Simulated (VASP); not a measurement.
# Mg: formation energy of Cr on the Mg site, part 3 of 4

Wanted: what Cr on the Mg site costs in Mg and how the lattice relaxes round it.

VASP 6.6.1, plane waves and PAW; the level of theory is named at each step.

So far. Step 2 (Relaxing the host crystal): The run ended after 5 ionic steps, 0.008 eV below its first step, once forces and stress met EDIFFG = -0.02. Step 3 (The perfect supercell): The host is treated as a metal, as its relaxation found a gap under 0.3 eV or none, and only the neutral defect is run.

## Step 4: Reference Cr

This step: PBEsol, spin-polarised from an antiferromagnetic start; plane waves and PAW (Cr) (VASP 6.6.1).

System of this step: Cr. It takes space group Im-3m (No. 229, cubic). Conventional cell: a = 2.880 Å, b = 2.880 Å, c = 2.880 Å, α = 90.00°, β = 90.00°, γ = 90.00°. Cr has 8 Cr at 2.49 Å nearest.

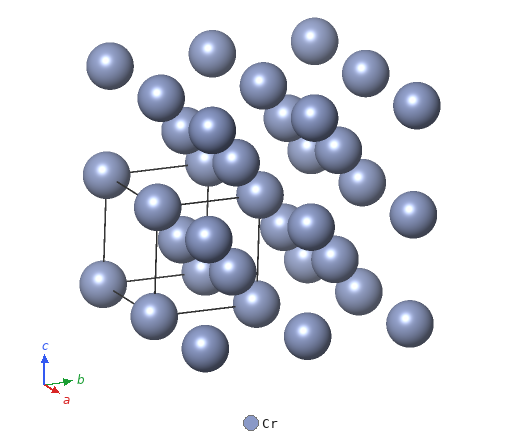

The cell of this step (chromium light blue). 2×2×2 cells are drawn. Some periodic images of atoms are drawn too.

The reference for Cr is its crystal, relaxed at the cutoff of the large cell.

Input file INCAR:

```
SYSTEM = Cr
PREC = Normal
ENCUT = 300
EDIFF = 1E-05
NELM = 120
ISMEAR = 1
SIGMA = 0.1
LREAL = Auto
ALGO = Fast
GGA = PS
NBANDS = 13
ISPIN = 2
MAGMOM = 1 -1
LASPH = .TRUE.
LMAXMIX = 4
LORBIT = 11
LWAVE = .FALSE.
LCHARG = .FALSE.
KPAR = 4
IBRION = 2
NSW = 25
ISIF = 3
EDIFFG = -0.02
POTIM = 0.4
```

Input file POSCAR:

```
Cr
1.0
    2.8800000000      0.0000000000      0.0000000000
    0.0000000000      2.8800000000      0.0000000000
    0.0000000000      0.0000000000      2.8800000000
Cr
2
Direct
    0.0000000000      0.0000000000      0.0000000000
    0.5000000000      0.5000000000      0.5000000000
```

Input file KPOINTS:

```
Automatic mesh
0
Gamma
9 9 9
0 0 0
```

PAW data sets: Cr (PBE family, release 64).

Started as:

```console
mpirun -np 4 vasp_std
```

Output:

```text
[banner, memory and clock lines left out]
running    4 mpi-ranks, on    1 nodes
 distrk:  each k-point on    1 cores,    4 groups
 distr:  one band on    1 cores,    1 groups

 POSCAR found type information on POSCAR Cr
 POSCAR found :  1 types and       2 ions
|                                                                             |
|               ----> ADVICE to this user running VASP <----                  |
|                                                                             |
|     You have a (more or less) 'small supercell' and for smaller cells       |
|     it is recommended to use the reciprocal-space projection scheme!        |
|     The real-space optimization is not efficient for small cells and it     |
|     is also less accurate ...                                               |
|     Therefore, set LREAL=.FALSE. in the INCAR file.                         |
|                                                                             |

 [... a notice as in an earlier step ...]

 LDA part: xc-table for (Slater+PW92), standard interpolation
 POSCAR, INCAR and KPOINTS ok, starting setup
 FFT: planning ... GRIDC
 FFT: planning ... GRID_SOFT
 FFT: planning ... GRID
 WAVECAR not read
 entering main loop
       N       E                     dE             d eps       ncg     rms          rms(c)
DAV:   1     0.287542843137E+02    0.28754E+02   -0.35252E+03  1964   0.697E+02
DAV:   2    -0.227754024019E+02   -0.51530E+02   -0.45656E+02  1825   0.164E+02
DAV:   3    -0.239807659049E+02   -0.12054E+01   -0.11565E+01  1975   0.364E+01
DAV:   4    -0.239923126703E+02   -0.11547E-01   -0.11541E-01  2260   0.307E+00
DAV:   5    -0.239925671310E+02   -0.25446E-03   -0.25446E-03  2109   0.469E-01    0.187E+01
RMM:   6    -0.203503270400E+02    0.36422E+01   -0.98412E+00  1820   0.461E+01    0.429E+00
RMM:   7    -0.203930153788E+02   -0.42688E-01   -0.13664E+00  1822   0.816E+00    0.261E+00
RMM:   8    -0.203835250746E+02    0.94903E-02   -0.60768E-02  1822   0.338E+00    0.149E+00
RMM:   9    -0.203792349592E+02    0.42901E-02   -0.17876E-02  1822   0.158E+00    0.504E-01
RMM:  10    -0.203819826684E+02   -0.27477E-02   -0.57722E-03  1826   0.541E-01    0.371E-01
RMM:  11    -0.203867500482E+02   -0.47674E-02   -0.61607E-03  1881   0.981E-01    0.291E-01
RMM:  12    -0.203888200720E+02   -0.20700E-02   -0.54971E-03  1874   0.462E-01    0.108E-01
RMM:  13    -0.203888641668E+02   -0.44095E-04   -0.37229E-04  1820   0.249E-01    0.432E-02
RMM:  14    -0.203888939758E+02   -0.29809E-04   -0.19235E-04  1783   0.957E-02    0.329E-02
RMM:  15    -0.203888922478E+02    0.17280E-05   -0.29554E-05  1575   0.655E-02
   1 F= -.20388892E+02 E0= -.20388818E+02  d E =-.203889E+02  mag=    -0.0000
 curvature:   0.00 expect dE= 0.000E+00 dE for cont linesearch  0.000E+00
 trial: gam= 0.00000 g(F)=  0.916E-66 g(S)=  0.279E+00 ort = 0.000E+00 (trialstep = 0.100E+01)
 search vector abs. value=  0.279E+00
 bond charge predicted
       N       E                     dE             d eps       ncg     rms          rms(c)
DAV:   1    -0.209951877449E+02   -0.60629E+00   -0.22355E+01  1820   0.774E+01    0.921E+00
RMM:   2    -0.204342973852E+02    0.56089E+00   -0.11638E+00  1820   0.163E+01    0.251E+00
RMM:   3    -0.204210237352E+02    0.13274E-01   -0.17514E-01  1820   0.344E+00    0.193E+00
RMM:   4    -0.204176899133E+02    0.33338E-02   -0.23097E-02  1852   0.179E+00    0.631E-01
RMM:   5    -0.204159415115E+02    0.17484E-02   -0.98679E-03  1820   0.779E-01    0.262E-01
RMM:   6    -0.204177955570E+02   -0.18540E-02   -0.34603E-03  1824   0.666E-01    0.216E-01
RMM:   7    -0.204188425132E+02   -0.10470E-02   -0.12882E-03  1822   0.261E-01    0.155E-01
RMM:   8    -0.204191191795E+02   -0.27667E-03   -0.34271E-04  1879   0.144E-01    0.152E-01
RMM:   9    -0.204183092684E+02    0.80991E-03   -0.24533E-04  1846   0.132E-01    0.196E-01
RMM:  10    -0.204215275287E+02   -0.32183E-02   -0.93220E-03  2296   0.880E-01    0.893E-02
RMM:  11    -0.204217896652E+02   -0.26214E-03   -0.15941E-04  1845   0.117E-01    0.630E-02
RMM:  12    -0.204219562216E+02   -0.16656E-03   -0.13941E-04  1808   0.786E-02    0.564E-02
RMM:  13    -0.204221533770E+02   -0.19716E-03   -0.14868E-04  1842   0.868E-02    0.494E-02
RMM:  14    -0.204225733498E+02   -0.41997E-03   -0.14180E-03  2144   0.261E-01    0.220E-02
RMM:  15    -0.204225516268E+02    0.21723E-04   -0.25584E-05  1614   0.545E-02    0.226E-02
RMM:  16    -0.204226160202E+02   -0.64393E-04   -0.30145E-04  2055   0.145E-01    0.185E-02
RMM:  17    -0.204226138062E+02    0.22140E-05   -0.15366E-05  1415   0.469E-02
   2 F= -.20422614E+02 E0= -.20421889E+02  d E =-.337216E-01  mag=    -0.0000
[...]
3 F= -.20469525E+02 E0= -.20469102E+02  d E =-.806323E-01  mag=    -0.0000
 curvature:  -0.25 expect dE=-0.101E-02 dE for cont linesearch -0.101E-02
 ZBRENT: interpolating
 opt :   0.6306  next Energy=   -20.470317 (dE=-0.814E-01)
 bond charge predicted
       N       E                     dE             d eps       ncg     rms          rms(c)
DAV:   1    -0.204718447088E+02   -0.23238E-02   -0.53386E-02  1880   0.394E+00    0.382E-01
RMM:   2    -0.204705633697E+02    0.12813E-02   -0.28215E-03  1820   0.778E-01    0.552E-02
RMM:   3    -0.204705107681E+02    0.52602E-04   -0.39160E-04  1806   0.146E-01    0.240E-02
RMM:   4    -0.204704840878E+02    0.26680E-04   -0.29322E-05  1304   0.745E-02    0.142E-02
RMM:   5    -0.204704850573E+02   -0.96954E-06   -0.98164E-06   956   0.267E-02
   4 F= -.20470485E+02 E0= -.20470060E+02  d E =-.815928E-01  mag=    -0.0000
 curvature:  -0.20 expect dE=-0.899E-06 dE for cont linesearch -0.899E-06
 trial: gam=-0.00401 g(F)=  0.103E-64 g(S)=  0.452E-05 ort = 0.112E-02 (trialstep = 0.926E+00)
 search vector abs. value=  0.173E-09
 reached required accuracy - stopping structural energy minimisation
```

The job ended after 14 s (4 MPI ranks of Intel Xeon Platinum 8259CL at 2.50GHz (Skylake/Cascade Lake), shared host; peak memory 0.44 GiB; 52 s of CPU time).

OUTCAR, selected parts (step 4):

```text
  LATTYP: Found a simple cubic cell.
 ALAT       =     2.8800000000

 Subroutine GETGRP returns: Found 48 space group operations
 (whereof 48 operations were pure point group operations)

The static configuration has the point symmetry O_h .

 Found     35 irreducible k-points:

   k-points           NKPTS =     35   k-points in BZ     NKDIM =     35   number of bands    NBANDS=     13

   dimension x,y,z NGX =    12 NGY =   12 NGZ =   12
   dimension x,y,z NGXF=    24 NGYF=   24 NGZF=   24

   ENCUT  =  300.0 eV  22.05 Ry    4.70 a.u.   4.07  4.07  4.07*2*pi/ulx,y,z

   NELECT =      12.0000    total number of electrons

 E-fermi :   8.0195

 spin component 1
 k-point     1 :       0.0000    0.0000    0.0000
  band No.  band energies     occupation
    ...
      2       3.3606      1.00000
      3       3.3606      1.00000
      4       7.0336      1.00000
      5       7.0336      1.00000
      6       7.0336      1.00000
      7       9.1840     -0.00000
      8       9.1840     -0.00000
      9      10.6353      0.00000
     10      10.6353      0.00000
     11      10.6353      0.00000
    ...

 k-point     2 :       0.1111    0.0000    0.0000
  band No.  band energies     occupation
    ...
      2       3.5093      1.00000
      3       3.5290      1.00000
      4       7.0221      1.00000
      5       7.0222      1.00000
      6       7.1319      1.00000
      7       8.9793     -0.00000
      8       9.2623     -0.00000
      9      10.2710      0.00000
     10      10.2710      0.00000
     11      10.5151      0.00000
    ...

 k-point     3 :       0.2222    0.0000    0.0000
  band No.  band energies     occupation
    ...
      2       3.9455      1.00000
      3       3.9472      1.00000
      4       7.0205      1.00000
      5       7.0205      1.00000
      6       7.4182      1.00000
      7       8.3994     -0.00000
      8       9.4516     -0.00000
      9       9.4516     -0.00000
     10       9.4786     -0.00000
     11      10.1735      0.00000
    ...

 k-point     4 :       0.3333    0.0000    0.0000
  band No.  band energies     occupation
    ...
      3       4.6379      1.00000
      4       7.1078      1.00000
      5       7.1078      1.00000
      6       7.5405      1.00000
      7       7.8663      1.02621
      8       8.5760     -0.00000
      9       8.5760     -0.00000
     10       9.6628     -0.00000
     11       9.8052     -0.00000
     12      13.0569      0.00000
    ...

  Total       -0.0088326     -0.0088326     -0.0088326     -0.0000000      0.0000000     -0.0000000
  in kB       -0.6424993     -0.6424993     -0.6424993     -0.0000000      0.0000000     -0.0000000
  external PRESSURE =      -0.6424993 kB  Pullay stress =       0.0000000 kB

  energy-cutoff  :      300.00
  volume of cell :       22.03
      direct lattice vectors                 reciprocal lattice vectors
     2.803126143  0.000000000 -0.000000000     0.356744559 -0.000000000  0.000000000
     0.000000000  2.803126143  0.000000000    -0.000000000  0.356744559 -0.000000000
    -0.000000000  0.000000000  2.803126143     0.000000000 -0.000000000  0.356744559

 POSITION                                       TOTAL-FORCE (eV/Angst)
 -----------------------------------------------------------------------------------
      0.00000      0.00000      0.00000        -0.000000     -0.000000      0.000000
      1.40156      1.40156      1.40156         0.000000      0.000000     -0.000000
 -----------------------------------------------------------------------------------
    total drift:                                0.000000      0.000000     -0.000000

  FREE ENERGIE OF THE ION-ELECTRON SYSTEM (eV)
  ---------------------------------------------------
  free  energy   TOTEN  =       -20.4704850573 eV

  energy  without entropy=      -20.4692096521  energy(sigma->0) =      -20.47005992

 total charge
# of ion       s       p       d       tot
------------------------------------------
    1        0.585   0.767   4.509   5.861
    2        0.585   0.767   4.509   5.861
--------------------------------------------------
tot          1.170   1.535   9.018  11.723

 magnetization (x)
# of ion       s       p       d       tot
------------------------------------------
    1        0.000  -0.000   0.006   0.006
    2       -0.000   0.000  -0.006  -0.006
--------------------------------------------------
tot          0.000   0.000   0.000   0.000

[... 1 part as in an earlier step ...]

[... 6 further parts left out ...]
```

The moments of the start collapse, so the state is non-magnetic; other starts or orders were not tried. The k-mesh is coarse for a metal. The data set Cr keeps the semicore shell frozen, which is cheaper and a little less accurate. The run keeps the 48 symmetry operations of its start, so it cannot find a distortion of lower symmetry.

The steps of the relaxation:

```
step  energy less that of the first step (eV)  largest force (eV/Å)  pressure (GPa)  volume (Å³)
   1                                   0.0000                0.0000          -14.71        23.89
   2                                  -0.0337                0.0000           15.54        20.98
   3                                  -0.0806                0.0000           -1.90        22.16
   4                                  -0.0816                0.0000           -0.06        22.03
```

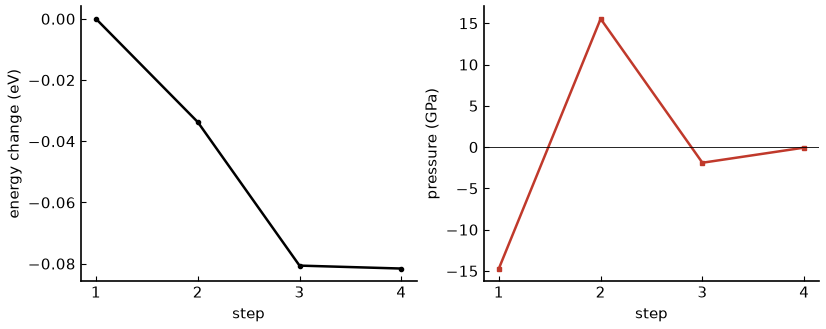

Energy and pressure along the relaxation.

```
conventional cell, symmetrised  before  after  change
                         a (Å)   2.880  2.803  -2.7 %
                         b (Å)   2.880  2.803  -2.7 %
                         c (Å)   2.880  2.803  -2.7 %
              volume (Å³/atom)   11.94  11.01  -7.8 %
```

Final coordinates:

```cif
data_structure
_symmetry_space_group_name_H-M 'P 1'
_symmetry_Int_Tables_number 1
_cell_length_a 2.8031
_cell_length_b 2.8031
_cell_length_c 2.8031
_cell_angle_alpha 90.000
_cell_angle_beta 90.000
_cell_angle_gamma 90.000
_cell_volume 22.03
loop_
_atom_site_label
_atom_site_type_symbol
_atom_site_fract_x
_atom_site_fract_y
_atom_site_fract_z
_atom_site_occupancy
Cr1 Cr 0.00000 0.00000 0.00000 1
Cr2 Cr 0.50000 0.50000 0.50000 1
```

Numbers from this step:

* electronic steps: 44
* electrons: 12
* free energy (TOTEN): -20.47 eV
* energy at zero smearing: -20.47 eV
* Fermi energy: 8.020 eV

Spin moment in the PAW sphere by atom:

```
atom  spin moment in the PAW sphere (μB)
 Cr1                              0.0060
 Cr2                             -0.0060
```

The run ended after 4 ionic steps, 0.082 eV below its first step, once forces and stress met EDIFFG = -0.02.

Energy at zero smearing: -20.47006 eV.

[end of part 3 of 4]

[Lines on the potential files, build, host, timing and source positions are cut from VASP's logs without a mark.]

[Logs are printed without paths, hosts, clocks, repeated set-up lines and the standing remarks that a program may print on its own settings, such as how far it seeks lower states.]

[Hosts, paths, dates, database ids (printed as entryN), source tags and the programs' standing remarks are cut or masked in the printed files.]

[Runs that stopped without an error message from VASP are left out.]

[In band tables of VASP the shares of atoms and orbitals are scaled to a sum of 1 inside the atoms' spheres.]
